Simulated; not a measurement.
# C3H8OSi: single point in a Gaussian basis in Python

Wanted for C3H8OSi: a single point in a Gaussian basis. SMILES: C=CO[SiH2]C.

Program: the Python package of the program. Level of theory: r2SCAN+D4/cc-pVDZ. These are calculated values, not measurements.

### 1 Starting point

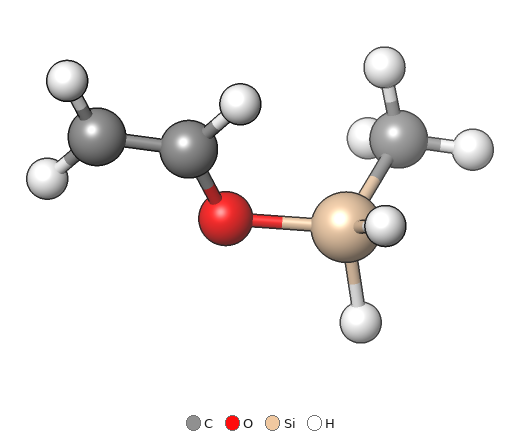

The structure that the script starts from, seen from a chosen angle (carbon grey, oxygen red, silicon light orange, hydrogen white).

No structure file is read: the coordinates are typed or built in the script.

### 2 The code

c3h8osi.py reads:

```python
'''Single point of C3H8OSi in a Gaussian basis.'''

from dataclasses import dataclass

import dft


@dataclass(frozen=True)
class Options:
    basis: str = 'cc-pVDZ'
    functional: str = 'r2scan'
    dispersion: str = 'd4'


opts = Options()

c3h8osi = (
    dft.Crystal.molecule()
    .atom('C', [-0.6996, -0.2617, 2.6353])
    .atom('C', [-0.0961, -0.3017, 1.4632])
    .atom('O', [-0.7696, -0.6388, 0.2912])
    .atom('Si', [0.1518, -0.6696, -1.1514])
    .atom('C', [0.4063, 0.9953, -1.8605])
    .atom('H', [-1.8133, -0.4017, 2.674])
    .atom('H', [-0.2061, 0.0516, 3.5434])
    .atom('H', [1.01, -0.0896, 1.3874])
    .atom('H', [-0.7175, -1.448, -2.0798])
    .atom('H', [1.3723, -1.3882, -0.9359])
    .atom('H', [1.0101, 1.599, -1.1415])
    .atom('H', [-0.5104, 1.5549, -1.9955])
    .atom('H', [0.8825, 0.9638, -2.8153])
)

calculation = (
    c3h8osi.calculation()
    .basis(gaussian=opts.basis)
    .functional(opts.functional, dispersion=opts.dispersion)
    .accuracy('medium')
)
result = calculation.run(threads=1, backend='cpu')
summary = result.report

print(f'E = {summary["free_energy_ev"]:.6f} eV = {summary["free_energy_ev"] / 27.211386246:.7f} Ha')
print('converged:', summary['converged'], ' doubts:', summary['published_state_doubts'] or 'none')

state = summary['mean_field']['state']
print(f'mean field: {state["energy"]["hartree"]:.7f} Ha, <S^2> = {abs(state["spin_squared"]):.4f}, stability: {state.get("stability", {}).get("kind")}')
```

### 3 The run

The run is started by

```sh
$ python c3h8osi.py
```

The program printed:

```text
E = -13162.578070 eV = -483.7158221 Ha
converged: True  doubts: none
mean field: -483.7134731 Ha, <S^2> = 0.0000, stability: minimum
```

Run time: 7 s. Hardware: 1 thread of Arm Neoverse V1, shared host; peak memory 0.23 GiB.

### 4 The run's own record

The report of the run holds:

```tsv
item	value
SCF cycles in all	18
orbitals	114
total energy (eV)	-13162.57807
```

### 5 The command-line twin

The engine's input of that run, saved to a file, gives the whole log.

input.yaml reads:

```yaml
crystal:
  periodic: [false, false, false]
  atoms:
    - { symbol: C, position_ang: [-0.6996, -0.2617, 2.6353] }
    - { symbol: C, position_ang: [-0.0961, -0.3017, 1.4632] }
    - { symbol: O, position_ang: [-0.7696, -0.6388, 0.2912] }
    - { symbol: Si, position_ang: [0.1518, -0.6696, -1.1514] }
    - { symbol: C, position_ang: [0.4063, 0.9953, -1.8605] }
    - { symbol: H, position_ang: [-1.8133, -0.4017, 2.674] }
    - { symbol: H, position_ang: [-0.2061, 0.0516, 3.5434] }
    - { symbol: H, position_ang: [1.01, -0.0896, 1.3874] }
    - { symbol: H, position_ang: [-0.7175, -1.448, -2.0798] }
    - { symbol: H, position_ang: [1.3723, -1.3882, -0.9359] }
    - { symbol: H, position_ang: [1.0101, 1.599, -1.1415] }
    - { symbol: H, position_ang: [-0.5104, 1.5549, -1.9955] }
    - { symbol: H, position_ang: [0.8825, 0.9638, -2.8153] }
accuracy: medium
basis:
  gaussian: { orbitals: cc-pVDZ }
hamiltonian:
  xc: r2scan
  dispersion: d4
```

The run is started by

```sh
$ dft run input.yaml --threads 1 --pin off --max-ram 4096MiB --backend cpu --events-out ev --progress --plain --runs-dir out
```

The program printed:

```text
Warning: RAYON_NUM_THREADS=1 ignored (pool sized by the plan → 1); use --threads N
Engine: dft, aarch64-unknown-linux-gnu
Functional definition: r2SCAN
  parameter k0 = 0.174
  parameter k1 = 0.065
  parameter a1 = 4.9479
  exchange = r2scan_x(k0 = k0, k1 = k1, a1 = a1)
  correlation = r2scan_c
1377 factors; their error is unknown
mean field evaluation 1: about -13152.3577 eV, gradient 6.6e1 eV
mean field evaluation 2: about -13144.3155 eV, gradient 8.6e1 eV
mean field evaluation 4: about -13162.4875 eV, gradient 5.8e0 eV
mean field evaluation 8: about -13162.5606 eV, gradient 1.2e-1 eV
mean field evaluation 16: about -13162.5141 eV, gradient 2.1e-4 eV
mean field -13162.51413654 eV, -483.7134726452 hartree, gradient 3.7e-5 eV, S^2 0.000000; 0 other end points of the search recorded, 0 dependent functions left out
reference -13162.51414806 eV, -483.7134730686 hartree; 24, 24 occupied and 90, 90 virtual orbitals, 1377 factors
Total energy: -13162.57806960 eV, -483.7158221419 hartree
```

It took 6.5 s on 1 thread of Arm Neoverse V1, shared host; peak memory 0.17 GiB.

Script and command line differ by 0.000 meV in the energy.

### 6 Results

| quantity | value |
| --- | --- |
| total energy | -13162.5781 eV |

**Reading.** The run converged in 18 cycles with 114 orbitals. The geometry is a force-field or estimated start, not a minimum of this method, and the basis set is short of its limit.
